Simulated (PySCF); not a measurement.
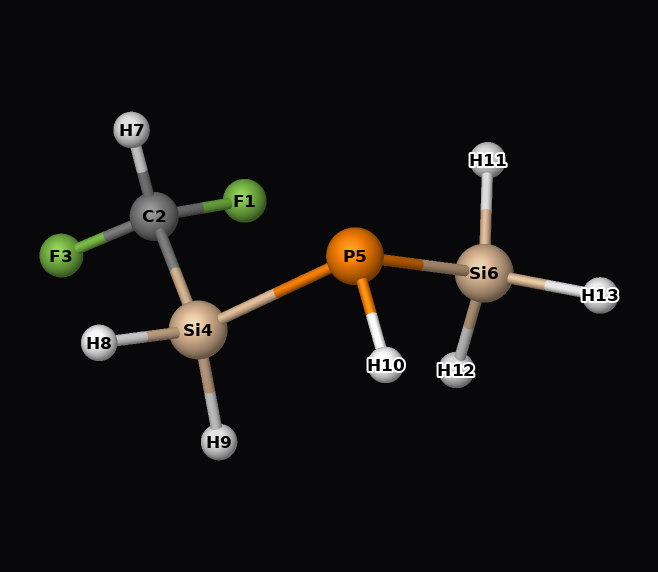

The geometry was computed by an optimisation with PBE0-D3(BJ)/def2-SVP. No frequency run is at hand to confirm it as a minimum. Method: B3LYP/pcJ-1 indirect spin-spin coupling, non-relativistic, gas phase (PySCF 2.14.0). Isotopes: 13C, 19F, 1H, 31P, 29Si.

Give the spin–spin coupling constants of these pairs, with the number of bonds between them: C2/Si4, Si4/H9, Si4/H8, P5/H10, Si6/H12, Si6/H11, F3/H7, Si4/H10, Si4/Si6, Si4/H7, P5/H12, P5/H8, F1/H9, F3/P5.

```
    pair  bonds apart  J (Hz)
 C2, Si4            1   −73.8
 Si4, H9            1  −232.2
 Si4, H8            1  −221.6
 P5, H10            1   163.8
Si6, H12            1  −229.6
Si6, H11            1  −236.5
  F3, H7            2    54.5
Si4, H10            2     5.0
Si4, Si6            2    −4.9
 Si4, H7            2   −14.4
 P5, H12            2    −1.6
  P5, H8            2    33.5
  F1, H9            3     1.1
  F3, P5            3     0.9
```

Density functionals are unreliable for couplings to fluorine, so those rows may be far off.

The B3LYP/pcJ-1 indirect spin-spin coupling run behind this (13 atoms in its input) took 90 s of wall time on one thread of Arm Neoverse V2, with a peak memory of 1 GiB. The host was shared with other jobs, which can slow a run.
